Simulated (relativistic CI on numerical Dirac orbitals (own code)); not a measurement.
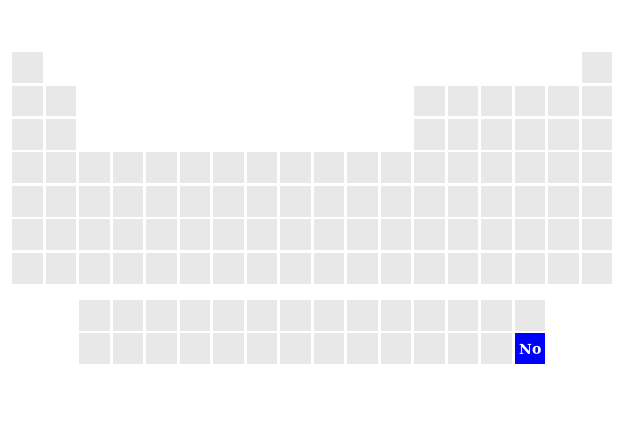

The place of nobelium in the periodic table.

# Run report: No⁴²⁺, relativistic CI calculation

- system: No⁴²⁺.
- method: Dirac-Coulomb-Breit CI, KLI orbitals optimised for each configuration, model QED (radiative potential, 1s self-energy scaled to tabulated hydrogen-like ionisation energies), numerical settings as typed (relativistic CI on numerical Dirac orbitals, in-house)

**Input**
```
atom No  Z=102  charge=42  electrons=60
nucleus A=259  rms_radius_fm=5.8989
hamiltonian dirac-coulomb  breit=on  qed=on  c_scale=1
orbitals kli  potential=per-configuration
slater_scale 1
correlation none
mixing on
grid step=0.0125 r_max=4.7
scf mixing=0.4 start=green max_iterations=1 tolerance=2e-08 node_fill=0.05
configurations
  [Kr] 4d10 4f14
  [Kr] 4d10 4f13 5s
end
```

Launched within a batch (the task file carries these settings):
```bash
python <driver script> task.json out
```

The program writes its results to a structured record and prints no log; tables and figures of this report are taken from that record.

**What the run reported**

| quantity | value |
| --- | --- |
| outcome | not converged |
| hardware | 1 CPU thread, shared host |

**What went wrong**

One thing in this input was made wrong on purpose: iterations. The run did not meet its convergence test, so its last values are not results. To bear in mind: SCF of 1s2 2s2 2p6 3s2 3p6 3d10 4s2 4p6 4d10 4f14 did not converge.
